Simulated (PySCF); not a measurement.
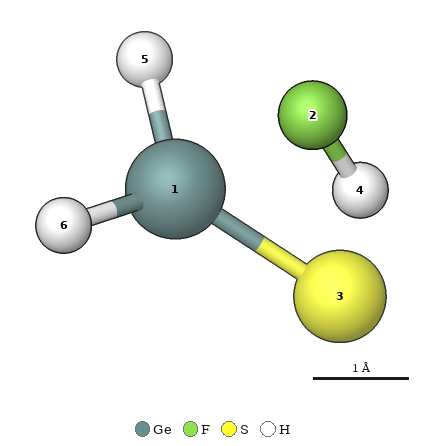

**Figure 1.** The structure (ball-and-stick view, seen at a tilt; atoms are numbered from 1 in the order of the input). Sticks mark near contacts.

## Frequency calculation, with input and output: GeH3SF

- system: GeH3SF
- method: RKS PBE0-D4/def2-SVP, density fitting (PySCF 2.14.0)

### Input
```python
import json, numpy as np
from pyscf import gto, scf, dft, mp, cc
EV, BOHR = 27.211386245988, 0.529177210903
mol = gto.M(atom="""
Ge -0.730500 0.075100 0.182900
F 1.581600 -0.242800 0.299400
S -0.140700 0.221000 -1.821200
H 1.260100 -0.078800 -0.763500
H -0.820500 1.235900 1.187200
H -1.150000 -1.210400 0.915100
""", basis="def2-svp", charge=0, spin=0, max_memory=7225, verbose=0)
def mean_field(mol, dm=None):
    mf = dft.RKS(mol, xc="pbe0").density_fit()
    mf.conv_tol = 1e-9; mf.grids.level = 4
    mf.kernel(dm0=dm)
    if not mf.converged: mf = mf.newton().run(mf.mo_coeff, mf.mo_occ)
    assert mf.converged
    return mf
def d4(mol):
    from pyscf.dispersion.dftd4 import DFTD4Dispersion
    real = gto.M(atom=[(mol.atom_pure_symbol(i), mol.atom_coord(i)) for i in range(6)], unit='B', charge=mol.charge, spin=None, basis='def2-svp', verbose=0)
    r = DFTD4Dispersion(real, xc="pbe0", atm=True).get_dispersion(grad=True); return r["energy"], r["gradient"]
def energy_and_gradient(mol, dm=None):
    mf = mean_field(mol, dm); e, g = d4(mol)
    return mf, (mf.e_tot + e) * EV, (mf.nuc_grad_method().kernel()[:6] + g) * EV / BOHR
out = {}
from pyscf.hessian import thermo
mf = mean_field(mol); n = mol.natm; h = mf.Hessian().kernel(); x0 = mol.atom_coords()
for i in range(n):
    for a in range(3):
        g = []
        for s in (1, -1):
            x = x0.copy(); x[i, a] += s * 0.005; g.append(d4(mol.set_geom_(x, unit='B', inplace=False))[1])
        h[i, :, a, :] += (g[0] - g[1]) / 0.01
for i in range(n): h[i, i] -= h[i].sum(0)  # translational sum rule: the analytic Hessian lacks the grid's response
w = thermo.harmonic_analysis(mol, h, imaginary_freq=False)['freq_wavenumber']; r = w[w > 0] * 1.239842e-4; T = [298.15, 498.15, 698.15, 898.15]
print("Vibrations: " + " ".join(f"{a:.2f}" for a in w) + f" cm⁻¹, zero-point energy {r.sum() / 2:.6f} eV")
A = [r.sum() / 2 + 8.617333e-5 * t * np.log(1 - np.exp(-r / 8.617333e-5 / t)).sum() for t in T]
out.update(energy=(mf.e_tot + d4(mol)[0]) * EV, converged=True, hessian=(h.transpose(0, 2, 1, 3).reshape(3 * n, -1) * EV / BOHR**2).round(5).tolist(), temperatures=T, free_energy=A)
out['s2'] = mf.spin_square()[0]; out['nelec'] = mol.nelec
print(f"Total energy {out['energy']:.6f} eV, <S^2> {out['s2']:.4f}")
json.dump(out, open("out.json", "w"), default=float)
```

Machine: 4 threads of AMD EPYC, 31 GiB of memory available, shared host.

Launched with:
```bash
OMP_NUM_THREADS=4 python run.py
```

### Output
```
Vibrations: -575.22 258.78 270.86 524.41 525.33 633.04 797.57 925.24 972.73 1486.80 2163.42 2169.68 cm⁻¹, zero-point energy 0.665044 eV
Total energy -70092.933482 eV, <S^2> 0.0000
```

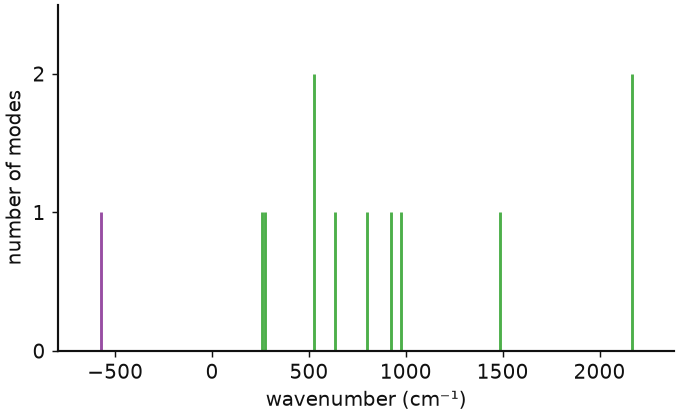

**Figure 2.** Harmonic vibrational wavenumbers from the force constants; neighbouring modes closer than 12 cm⁻¹ are counted in one stick, and imaginary ones are drawn at negative wavenumbers. 12 modes from 575i to 2170 cm⁻¹, 1 imaginary beyond 8i (575i cm⁻¹): a first-order saddle point, if the geometry is stationary.

### Summary

| quantity | value |
| --- | --- |
| outcome | converged |
| total energy | −70092.9335 eV |
| wall time | 22 s (CPU time 78 s) |
| peak memory | 1.1 GiB |
